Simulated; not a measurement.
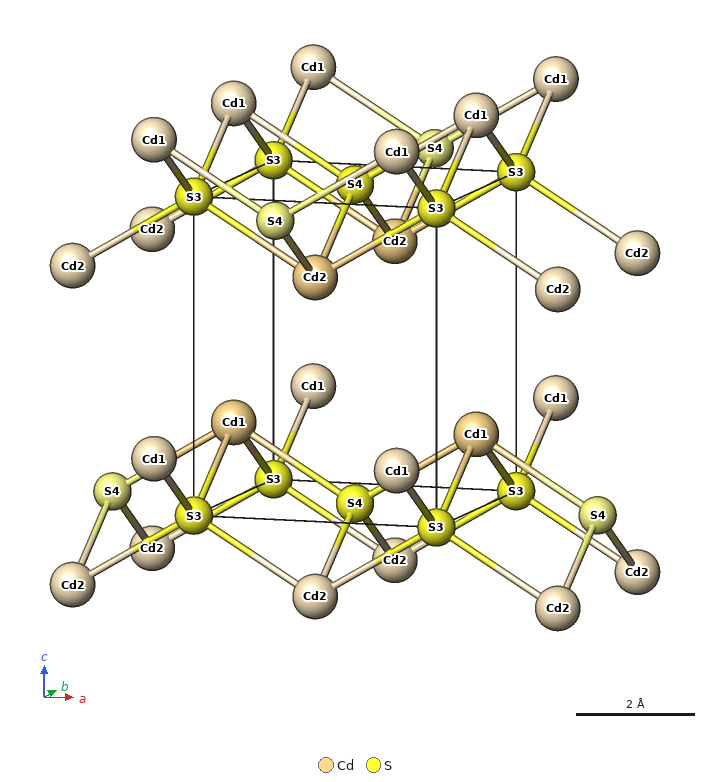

The structure as given in the input (ball-and-stick view of the cell of the calculation, seen slightly off an axis; neighbours outside the cell are drawn fainter; atoms are numbered from 1 in the order of the input). Near neighbours in the crystal (not all of them lie inside the picture): Cd has 4 S at 2.53 Å; S has 4 Cd at 2.53 Å.

# Geometry relaxation, with input and output: CdS (part 1 of 3)

- system: CdS (4 atoms in the cell)
- method: DFT PBE, scalar-relativistic, plane waves, PAW, no spin polarisation

The structure was made by swapping elements on the sites of another compound; it need not be a known phase. It belongs to a series of runs on one base structure; here: litharge type (P4/nmm, No. 129). Figures and captions count atoms from 1; the log counts them from 0 in places.

### What the program printed
```
Engine: dft, x86_64-unknown-linux-gnu
Pseudopotentials: kind: paw
Pseudopotential: Cd, paw, valence charge 20, recommended cutoff 420 eV (normal), Cd.paw
Pseudopotential: S, paw, valence charge 6, recommended cutoff 420 eV (normal), S.paw
Functional definition: PBE
  parameter kappa = 0.804
  parameter beta = 0.06672455060314922
  exchange = pbe_x(kappa = kappa, mu = beta*pi^2/3)
  correlation = pbe_c(beta = beta)
Crystal: 4 atoms, lattice volume = 104.258 Å³
Basis set: ecut = 420 eV, 2059 PW (Γ), exchange–correlation on 60×60×80 points (8 copies of the dense FFT grid, shifted against one another)
Bands: 32, of which v1, the nominal top of the filled ones, is band 26 counted from 1 (25 counted from 0)
Symmetry: 16 space group operations
Space group: P4/nmm (ITA 129), of the structure as read, at distance tolerance 4.7e-5 Å
k-points: 18 of 64
Non-local potential: Cd, projectors of the file, l = 0: 3, l = 1: 2, l = 2: 2, l = 3: 1
Non-local potential: S, projectors of the file, l = 0: 2, l = 1: 2, l = 2: 2
PAW form: soft (Blöchl's): semilocal exchange-correlation on the pseudo side does not see the compensation charge
PAW one-centre angular grid: Cd, 590 points (default); XC on 64 Gauss nodes
PAW one-centre angular grid: S, 110 points (default); XC on 64 Gauss nodes
Initial density: superposition of atomic densities (neutral atoms: chi_scale 0, normalization atom), corrected by the library's trained network
Initial wavefunctions: pseudopotential atomic-orbital guess
Functional: x = pbe(κ = 0.804, μ = 0.2195149727645171), c = pbe(β = 0.06672455060314922)
SCF iter   1: F=—  HF=-18311.879119 eV  |F-HF|=—  |Δ(HF+E_count)|=         —  Δρ=1.98e-3  dr2=7.71e-3  ethr=1.77e-3  ⟨swp⟩=5.8  Hψ=2247  notcnv=0
preconditioner: auto → LDOS  [insulator: Δε(μ)=0.185 eV  Ē_g=11.064 eV  σ=0.100 eV  W_gap=0.61  n_scr=28 (ndim 8)  ℏωp=21.8 eV  f_vac=0.158  D(μ)=1.42/eV (n_scr^D=6)  ε∞_Penn≈4.9  β→1.0]
SCF iter   2: F=—  HF=-18311.880748 eV  |F-HF|=—  |Δ(HF+E_count)|=   1.63e-3  Δρ=8.77e-4  dr2=1.01e-3  ethr=1.48e-5  ⟨swp⟩=2.0  Hψ=1041  notcnv=0  defer=1
SCF iter   3: F=—  HF=-18311.880866 eV  |F-HF|=—  |Δ(HF+E_count)|=   1.18e-4  Δρ=6.92e-4  dr2=5.08e-4  ethr=1.95e-6  ⟨swp⟩=2.4  Hψ=969  notcnv=0  defer=1
SCF iter   4: F=—  HF=-18311.880763 eV  |F-HF|=—  |Δ(HF+E_count)|=   1.02e-4  Δρ=2.04e-4  dr2=4.96e-5  ethr=9.77e-7  ⟨swp⟩=2.5  Hψ=1039  notcnv=0  defer=1
SCF iter   5: F=—  HF=-18311.880965 eV  |F-HF|=—  |Δ(HF+E_count)|=   2.01e-4  Δρ=6.58e-5  dr2=6.13e-6  ethr=9.54e-8  ⟨swp⟩=2.0  Hψ=867  notcnv=0  defer=1
SCF iter   6: F=—  HF=-18311.880966 eV  |F-HF|=—  |Δ(HF+E_count)|=   1.65e-6  Δρ=1.71e-5  dr2=3.44e-7  ethr=1.18e-8  ⟨swp⟩=2.0  Hψ=794  notcnv=0  defer=1
SCF iter   7: F=-18311.880967 eV  HF=-18311.880967 eV  |F-HF|=1.08e-8  |Δ(HF+E_count)|=   3.27e-7  Δρ=2.47e-6  dr2=7.96e-9  ethr=1.92e-10  ⟨swp⟩=8.5  Hψ=2470  notcnv=0
SCF 1 converged in 7 iterations: F = -18311.880967 eV  dr2 = 7.96e-9
  greatest PAW one-centre occupation: 1.000 electrons in one spin orbital (limit 2), on the Cd atom at site 1 (counted from 0), in its partial waves of l = 0
relax step   1: F+E_penalty+E_count = -18311.88096676 eV  Δ(F+E_penalty+E_count) = +0.000e0 eV  max|allowed force component| = 5.555e-1 eV/Å  Δτ_max = 0.0000 Å  P = +8.931 GPa  Ω = 104.258 Å³  (7 SCF iters, dr2 threshold 1.00e-7 eV, accepted)
Crystal: 4 atoms, lattice volume = 113.602 Å³
Basis set: ecut = 420 eV, 2203 PW (Γ), exchange–correlation on 60×60×80 points (8 copies of the dense FFT grid, shifted against one another)
Initial density: handed on by an earlier stage of this run
Initial wavefunctions: those handed on with the density
iter 1 solved again at ethr=2.95e-4 eV; its pass at ethr=3.10e-3 eV (dr2=1.53e-1 eV) is discarded
SCF iter   1: F=—  HF=-18312.522499 eV  |F-HF|=—  |Δ(HF+E_count)|=         —  Δρ=5.99e-3  dr2=1.53e-1  ethr=2.95e-4  ⟨swp⟩=1.0  Hψ=3081  notcnv=0
preconditioner: auto → LDOS  [insulator: Δε(μ)=0.166 eV  Ē_g=10.818 eV  σ=0.100 eV  W_gap=0.71  n_scr=28 (ndim 8)  ℏωp=20.9 eV  f_vac=0.193  D(μ)=2.42/eV (n_scr^D=18)  ε∞_Penn≈4.7  β→1.0]
SCF iter   2: F=—  HF=-18312.521813 eV  |F-HF|=—  |Δ(HF+E_count)|=   6.86e-4  Δρ=7.18e-3  dr2=1.52e-1  ethr=2.95e-4  ⟨swp⟩=2.4  Hψ=988  notcnv=0
SCF iter   3: F=—  HF=-18312.495078 eV  |F-HF|=—  |Δ(HF+E_count)|=   2.67e-2  Δρ=7.84e-4  dr2=9.26e-4  ethr=2.92e-4  ⟨swp⟩=2.0  Hψ=943  notcnv=0  defer=4
SCF iter   4: F=—  HF=-18312.495385 eV  |F-HF|=—  |Δ(HF+E_count)|=   3.07e-4  Δρ=4.54e-4  dr2=1.70e-4  ethr=1.78e-6  ⟨swp⟩=2.0  Hψ=1028  notcnv=0  defer=4
SCF iter   5: F=—  HF=-18312.495520 eV  |F-HF|=—  |Δ(HF+E_count)|=   1.34e-4  Δρ=1.32e-4  dr2=4.15e-5  ethr=3.26e-7  ⟨swp⟩=2.7  Hψ=1099  notcnv=0  defer=4
SCF iter   6: F=—  HF=-18312.495532 eV  |F-HF|=—  |Δ(HF+E_count)|=   1.21e-5  Δρ=3.87e-5  dr2=6.00e-6  ethr=7.97e-8  ⟨swp⟩=2.5  Hψ=801  notcnv=0  defer=4
SCF iter   7: F=-18312.495533 eV  HF=-18312.495533 eV  |F-HF|=1.34e-7  |Δ(HF+E_count)|=   7.94e-7  Δρ=1.15e-5  dr2=4.00e-7  ethr=7.69e-10  ⟨swp⟩=4.7  Hψ=2189  notcnv=0
SCF 2 converged in 7 iterations: F = -18312.495533 eV  dr2 = 4.00e-7
relax step   2: F+E_penalty+E_count = -18312.49553269 eV  Δ(F+E_penalty+E_count) = -6.146e-1 eV  max|allowed force component| = 5.714e-1 eV/Å  Δτ_max = 0.0206 Å  P = +3.371 GPa  Ω = 113.602 Å³  energy of the carried Pulay correction = -2.015e-3 eV  (7 SCF iters, dr2 threshold 4.00e-7 eV, accepted)
Crystal: 4 atoms, lattice volume = 121.441 Å³
Basis set: ecut = 420 eV, 2329 PW (Γ), exchange–correlation on 60×60×80 points (8 copies of the dense FFT grid, shifted against one another)
iter 1 solved again at ethr=1.86e-4 eV; its pass at ethr=3.10e-3 eV (dr2=9.68e-2 eV) is discarded
SCF iter   1: F=—  HF=-18313.127198 eV  |F-HF|=—  |Δ(HF+E_count)|=         —  Δρ=8.30e-3  dr2=9.76e-2  ethr=1.86e-4  ⟨swp⟩=1.0  Hψ=3237  notcnv=0
preconditioner: auto → LDOS  [insulator: Δε(μ)=0.222 eV  Ē_g=10.750 eV  σ=0.100 eV  W_gap=0.87  n_scr=28 (ndim 8)  ℏωp=20.2 eV  f_vac=0.249  D(μ)=1.01/eV (n_scr^D=2)  ε∞_Penn≈4.5  β→1.0]
SCF iter   2: F=—  HF=-18313.121327 eV  |F-HF|=—  |Δ(HF+E_count)|=   5.87e-3  Δρ=5.80e-3  dr2=5.31e-2  ethr=1.86e-4  ⟨swp⟩=2.9  Hψ=1021  notcnv=0
SCF iter   3: F=—  HF=-18313.104724 eV  |F-HF|=—  |Δ(HF+E_count)|=   1.66e-2  Δρ=1.24e-3  dr2=1.54e-3  ethr=1.02e-4  ⟨swp⟩=2.0  Hψ=976  notcnv=0  defer=1
SCF iter   4: F=—  HF=-18313.104387 eV  |F-HF|=—  |Δ(HF+E_count)|=   3.37e-4  Δρ=4.20e-4  dr2=2.08e-4  ethr=2.97e-6  ⟨swp⟩=2.0  Hψ=1008  notcnv=0  defer=1
SCF iter   5: F=—  HF=-18313.104869 eV  |F-HF|=—  |Δ(HF+E_count)|=   4.83e-4  Δρ=6.37e-5  dr2=9.40e-6  ethr=4.00e-7  ⟨swp⟩=2.0  Hψ=843  notcnv=0  defer=1
SCF iter   6: F=—  HF=-18313.104878 eV  |F-HF|=—  |Δ(HF+E_count)|=   8.41e-6  Δρ=3.03e-5  dr2=9.65e-7  ethr=1.81e-8  ⟨swp⟩=2.4  Hψ=885  notcnv=0  defer=1
SCF iter   7: F=-18313.104878 eV  HF=-18313.104878 eV  |F-HF|=1.48e-8  |Δ(HF+E_count)|=   5.76e-7  Δρ=5.15e-6  dr2=1.70e-8  ethr=7.69e-10  ⟨swp⟩=6.4  Hψ=2359  notcnv=0
SCF 3 converged in 7 iterations: F = -18313.104878 eV  dr2 = 1.70e-8
relax step   3: F+E_penalty+E_count = -18313.10487827 eV  Δ(F+E_penalty+E_count) = -6.093e-1 eV  max|allowed force component| = 8.586e-1 eV/Å  Δτ_max = 0.1283 Å  P = +1.084 GPa  Ω = 121.441 Å³  energy of the carried Pulay correction = -3.578e-3 eV  (7 SCF iters, dr2 threshold 4.00e-7 eV, accepted)
Crystal: 4 atoms, lattice volume = 128.462 Å³
Basis set: ecut = 420 eV, 2517 PW (Γ), exchange–correlation on 60×60×80 points (8 copies of the dense FFT grid, shifted against one another)
iter 1 solved again at ethr=2.10e-4 eV; its pass at ethr=3.10e-3 eV (dr2=1.09e-1 eV) is discarded
SCF iter   1: F=—  HF=-18313.640747 eV  |F-HF|=—  |Δ(HF+E_count)|=         —  Δρ=1.06e-2  dr2=1.11e-1  ethr=2.10e-4  ⟨swp⟩=1.1  Hψ=3254  notcnv=0
preconditioner: auto → LDOS  [insulator: Δε(μ)=0.124 eV  Ē_g=10.772 eV  σ=0.100 eV  W_gap=0.62  n_scr=26 (ndim 8)  ℏωp=19.7 eV  f_vac=0.283  D(μ)=1.16/eV (n_scr^D=6)  ε∞_Penn≈4.3  β→1.0]
SCF iter   2: F=—  HF=-18313.648015 eV  |F-HF|=—  |Δ(HF+E_count)|=   7.27e-3  Δρ=7.46e-3  dr2=1.05e-1  ethr=2.10e-4  ⟨swp⟩=2.0  Hψ=1116  notcnv=0
SCF iter   3: F=—  HF=-18313.613146 eV  |F-HF|=—  |Δ(HF+E_count)|=   3.49e-2  Δρ=1.10e-3  dr2=7.94e-4  ethr=2.02e-4  ⟨swp⟩=2.0  Hψ=985  notcnv=0  defer=3
SCF iter   4: F=—  HF=-18313.613069 eV  |F-HF|=—  |Δ(HF+E_count)|=   7.78e-5  Δρ=3.17e-4  dr2=8.00e-5  ethr=1.53e-6  ⟨swp⟩=2.0  Hψ=1022  notcnv=0  defer=3
SCF iter   5: F=—  HF=-18313.614511 eV  |F-HF|=—  |Δ(HF+E_count)|=   1.44e-3  Δρ=4.23e-5  dr2=1.41e-6  ethr=1.54e-7  ⟨swp⟩=2.0  Hψ=910  notcnv=0  defer=3
SCF iter   6: F=-18313.614512 eV  HF=-18313.614512 eV  |F-HF|=2.88e-8  |Δ(HF+E_count)|=   1.03e-6  Δρ=1.29e-5  dr2=1.15e-7  ethr=7.69e-10  ⟨swp⟩=6.5  Hψ=2574  notcnv=0
SCF 4 converged in 6 iterations: F = -18313.614512 eV  dr2 = 1.15e-7
relax step   4: F+E_penalty+E_count = -18313.61451233 eV  Δ(F+E_penalty+E_count) = -5.096e-1 eV  max|allowed force component| = 7.830e-1 eV/Å  Δτ_max = 0.1906 Å  P = -0.667 GPa  Ω = 128.462 Å³  energy of the carried Pulay correction = -4.889e-3 eV  (6 SCF iters, dr2 threshold 4.00e-7 eV, accepted)
Crystal: 4 atoms, lattice volume = 130.768 Å³
Basis set: ecut = 420 eV, 2533 PW (Γ), exchange–correlation on 60×60×80 points (8 copies of the dense FFT grid, shifted against one another)
iter 1 solved again at ethr=1.35e-4 eV; its pass at ethr=3.10e-3 eV (dr2=7.00e-2 eV) is discarded
SCF iter   1: F=—  HF=-18313.855595 eV  |F-HF|=—  |Δ(HF+E_count)|=         —  Δρ=9.96e-3  dr2=7.39e-2  ethr=1.35e-4  ⟨swp⟩=1.0  Hψ=2862  notcnv=0
preconditioner: auto → Resta (q_TF=auto, 2.340 Å⁻¹)  ε∞=4.2  [insulator: Δε(μ)=0.198 eV  Ē_g=10.898 eV  σ=0.100 eV  W_gap=0.81  n_scr=26 (ndim 8)  ℏωp=19.5 eV  f_vac=0.305  D(μ)=0.88/eV (n_scr^D=0)  ε∞_Penn≈4.2]
SCF iter   2: F=—  HF=-18313.839942 eV  |F-HF|=—  |Δ(HF+E_count)|=   1.57e-2  Δρ=4.80e-3  dr2=1.43e-2  ethr=1.35e-4  ⟨swp⟩=2.3  Hψ=796  notcnv=0
SCF iter   3: F=—  HF=-18313.839671 eV  |F-HF|=—  |Δ(HF+E_count)|=   2.71e-4  Δρ=9.75e-4  dr2=1.65e-3  ethr=2.74e-5  ⟨swp⟩=2.0  Hψ=776  notcnv=0
SCF iter   4: F=—  HF=-18313.840064 eV  |F-HF|=—  |Δ(HF+E_count)|=   3.93e-4  Δρ=3.38e-4  dr2=2.37e-4  ethr=3.16e-6  ⟨swp⟩=2.8  Hψ=911  notcnv=0
SCF iter   5: F=—  HF=-18313.841890 eV  |F-HF|=—  |Δ(HF+E_count)|=   1.83e-3  Δρ=1.37e-4  dr2=2.81e-5  ethr=4.56e-7  ⟨swp⟩=2.0  Hψ=855  notcnv=0
SCF iter   6: F=—  HF=-18313.841923 eV  |F-HF|=—  |Δ(HF+E_count)|=   3.30e-5  Δρ=5.20e-5  dr2=4.32e-6  ethr=5.40e-8  ⟨swp⟩=2.0  Hψ=867  notcnv=0
SCF iter   7: F=-18313.841928 eV  HF=-18313.841928 eV  |F-HF|=8.63e-7  |Δ(HF+E_count)|=   4.32e-6  Δρ=1.29e-5  dr2=3.10e-7  ethr=7.69e-10  ⟨swp⟩=4.2  Hψ=2742  notcnv=0
SCF 5 converged in 7 iterations: F = -18313.841928 eV  dr2 = 3.10e-7
relax step   5: F+E_penalty+E_count = -18313.84192839 eV  Δ(F+E_penalty+E_count) = -2.274e-1 eV  max|allowed force component| = 3.663e-1 eV/Å  Δτ_max = 0.2000 Å  P = -0.472 GPa  Ω = 130.768 Å³  energy of the carried Pulay correction = -5.303e-3 eV  (7 SCF iters, dr2 threshold 4.00e-7 eV, accepted)
Crystal: 4 atoms, lattice volume = 130.385 Å³
Basis set: ecut = 420 eV, 2537 PW (Γ), exchange–correlation on 60×60×80 points (8 copies of the dense FFT grid, shifted against one another)
iter 1 solved again at ethr=5.16e-5 eV; its pass at ethr=3.10e-3 eV (dr2=2.68e-2 eV) is discarded
SCF iter   1: F=—  HF=-18313.912602 eV  |F-HF|=—  |Δ(HF+E_count)|=         —  Δρ=6.27e-3  dr2=2.92e-2  ethr=5.16e-5  ⟨swp⟩=1.7  Hψ=3083  notcnv=0
preconditioner: auto → LDOS  [insulator: Δε(μ)=0.187 eV  Ē_g=10.979 eV  σ=0.100 eV  W_gap=0.56  n_scr=26 (ndim 8)  ℏωp=19.5 eV  f_vac=0.304  D(μ)=1.80/eV (n_scr^D=6)  ε∞_Penn≈4.2  β→1.0]
SCF iter   2: F=—  HF=-18313.911929 eV  |F-HF|=—  |Δ(HF+E_count)|=   6.73e-4  Δρ=3.29e-3  dr2=1.70e-2  ethr=5.16e-5  ⟨swp⟩=2.0  Hψ=1106  notcnv=0
SCF iter   3: F=—  HF=-18313.905436 eV  |F-HF|=—  |Δ(HF+E_count)|=   6.49e-3  Δρ=5.48e-4  dr2=2.94e-4  ethr=3.28e-5  ⟨swp⟩=2.0  Hψ=821  notcnv=0
SCF iter   4: F=—  HF=-18313.907233 eV  |F-HF|=—  |Δ(HF+E_count)|=   1.80e-3  Δρ=1.09e-4  dr2=9.57e-6  ethr=5.66e-7  ⟨swp⟩=2.0  Hψ=1017  notcnv=0
SCF iter   5: F=—  HF=-18313.907241 eV  |F-HF|=—  |Δ(HF+E_count)|=   7.53e-6  Δρ=4.92e-5  dr2=2.62e-6  ethr=1.84e-8  ⟨swp⟩=2.0  Hψ=1034  notcnv=0
SCF iter   6: F=-18313.907240 eV  HF=-18313.907240 eV  |F-HF|=1.40e-8  |Δ(HF+E_count)|=   5.00e-7  Δρ=1.20e-5  dr2=1.24e-7  ethr=7.69e-10  ⟨swp⟩=3.2  Hψ=2545  notcnv=0
SCF 6 converged in 6 iterations: F = -18313.907240 eV  dr2 = 1.24e-7
relax step   6: F+E_penalty+E_count = -18313.90724009 eV  Δ(F+E_penalty+E_count) = -6.531e-2 eV  max|allowed force component| = 1.887e-1 eV/Å  Δτ_max = 0.1238 Å  P = -0.717 GPa  Ω = 130.385 Å³  energy of the carried Pulay correction = -5.235e-3 eV  (6 SCF iters, dr2 threshold 4.00e-7 eV, accepted)
Crystal: 4 atoms, lattice volume = 126.456 Å³
Basis set: ecut = 420 eV, 2465 PW (Γ), exchange–correlation on 60×60×80 points (8 copies of the dense FFT grid, shifted against one another)
iter 1 solved again at ethr=1.07e-4 eV; its pass at ethr=3.10e-3 eV (dr2=5.55e-2 eV) is discarded
```

Run time: the PBE cell relaxation behind this (4 atoms in its input) needed 30 s of wall time on one thread of Intel Xeon 6975P-C (Granite Rapids), with a peak memory of 0.45 GiB. The command was `dft run input.yaml --threads 1 --pin off --max-ram 2560MiB --backend cpu --events-out ev --progress --plain --runs-dir out`. The host was shared with other jobs. The program was a development build.
